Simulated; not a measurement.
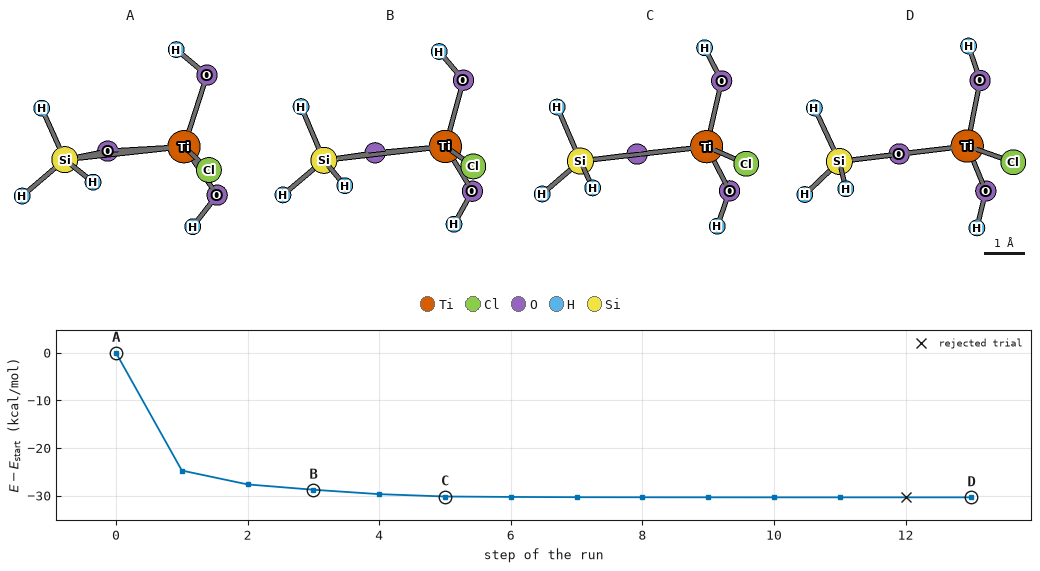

Frames of a relaxation of TiSiH5O3Cl, marked on the history of the run. Style: ball-and-stick. Shown at a tilt.

The run prepares the start of a later molecular dynamics calculation, from a guessed geometry.

The calculation used RKS PBE0-D4/def2-SVP. (no spin polarisation; force threshold 0.02 eV/Å; at most 40 steps)

> What happens along the run?

The atom that moves furthest after the best rigid fit is an H atom (0.74 Å). Largest moves by element: H 0.74 Å, Cl 0.72 Å, O 0.71 Å, Si 0.16 Å, Ti 0.09 Å. Some distances before and after: Si–Ti 3.194 → 3.419 Å, O–Ti 1.920 → 1.766 Å, Cl–Ti 2.370 → 2.217 Å, H–O 1.010 → 0.962 Å. Bond angles that change, for instance: Ti–O–Si 125.0° → 169.0°, Ti–O–H 109.5° → 132.2°, Ti–O–H 109.5° → 132.1°. Among other motions, groups turn about O–Ti by about 25°. Over 12 accepted moves (13 points after the start) the energy falls by 30.3 kcal/mol. Largest force component: 3.3 eV/Å at the start, 0.0087 eV/Å at the end. The line search rejected the trial step at point 12 of the run, counted from 0. From step 0 to 3: an O atom moves most (0.32 Å), energy −28.7 kcal/mol. From step 3 to 5: the Cl atom moves most (0.34 Å), energy −1.42 kcal/mol. From step 5 to 13: the Cl atom moves most (0.21 Å), energy −0.18 kcal/mol.

The PBE0-D4/def2-SVP relaxation behind this (11 atoms in its input) took 42 s of wall time on 4 threads of AMD EPYC 7B13 (Zen 3), with a peak memory of 0.41 GiB. The command was `dft run input.yaml --threads 4 --pin off --max-ram 5120MiB --backend cpu --events-out ev --progress --plain --runs-dir out`. The host was shared, and the program was a development build.
